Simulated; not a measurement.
# C$_{2}$H$_{7}$AlBrF: what the fields show

```xyz
12

Al    0.0088    0.0757   -0.0707
F     0.0062   -0.1007    1.6377
C     1.7505   -0.1013   -0.9170
H     1.9656   -1.1579   -1.1532
H     1.8039    0.4565   -1.8662
H     2.5618    0.2591   -0.2652
C    -1.7434   -0.0189   -0.9091
H    -2.0413   -1.0712   -1.0656
H    -2.5227    0.4496   -0.2865
H    -1.7558    0.4696   -1.8971
Br    0.0862    2.7929    0.8613
H     0.0580    1.7034    1.8190
```

Method: RKS PBE0-D4/def2-SVP.

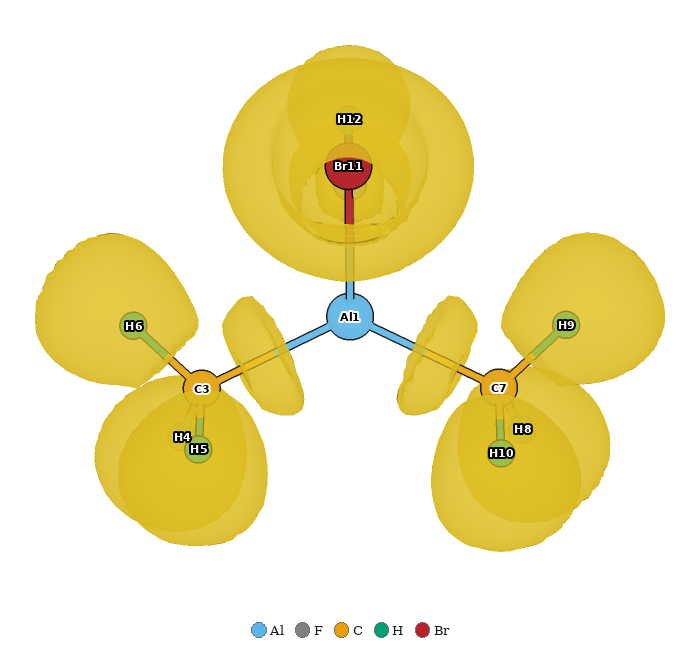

Figure 1. Isosurface of the electron localisation function at 0.8 (yellow), seen at a tilt. Core shells and regions of very low density are left out.

### Describe the localisation domains.

The ELF exceeds this value in two regions between bonded Al–C atoms (shared pairs), seven regions around hydrogen nuclei, one region wrapped around Br (its valence shell) and one region wrapped around F (its valence shell). Along the contacts the grid gives the following. Al–F (1.72 Å): the ELF peaks at about 0.85 in the valence shell of F, 0.6 Å from its nucleus, and is about 0.25 at the midpoint. C–Al (1.94 Å): the ELF peaks at about 0.95 between the atoms, as expected for a polar covalent bond.

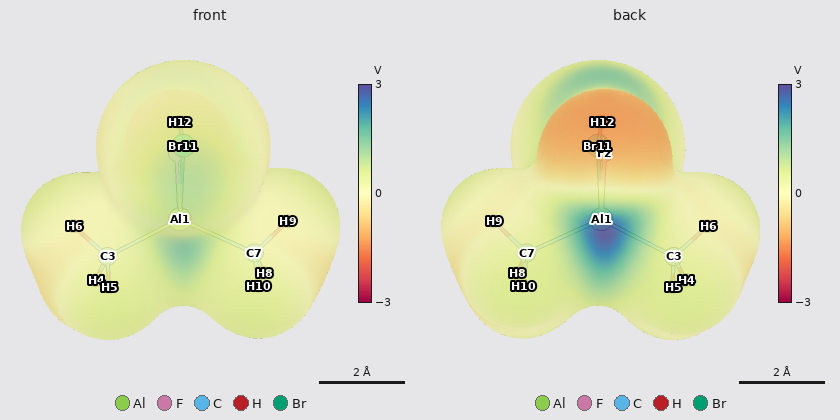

Figure 2. The electrostatic potential painted on the density surface at 0.002 e/bohr³, seen from the front and from behind; red is negative and blue positive.

### Which sites attract a positive test charge, and which a negative one?

A positive charge is drawn to the negative regions and a negative charge to the positive ones. The most negative region (about −1.3 V) lies over F2, the most positive (about +2.5 V) over Al1.

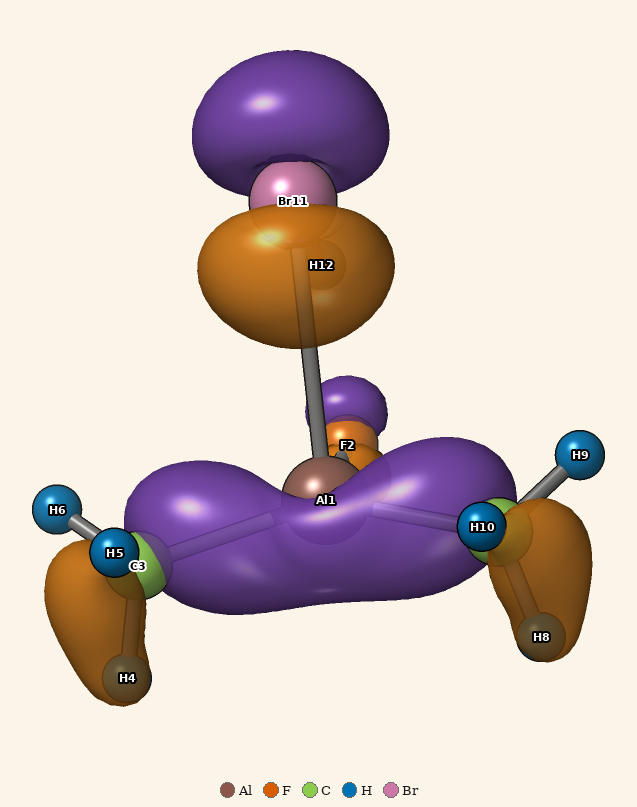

Figure 3. The HOMO−1 at ±0.15 Å⁻³ᐟ² (orange and purple are the two phases), seen at a tilt.

### Describe this orbital and give its energy.

By Hirshfeld shares it lies mainly on Br11 (about 40 %), C3 (about 15 %), C7 (about 15 %) and Al1 (about 15 %). Its energy is −8.98 eV.

The PBE0-D4/def2-SVP relaxation behind this (12 atoms in its input) needed 44 s of wall time on 4 threads of Arm Neoverse V1, with a peak memory of 0.34 GiB. The command was `dft run input.yaml --threads 4 --pin off --max-ram 5120MiB --backend cpu --events-out ev --progress --plain --runs-dir out`. The host was shared, so the time is rough. The program was a development build.
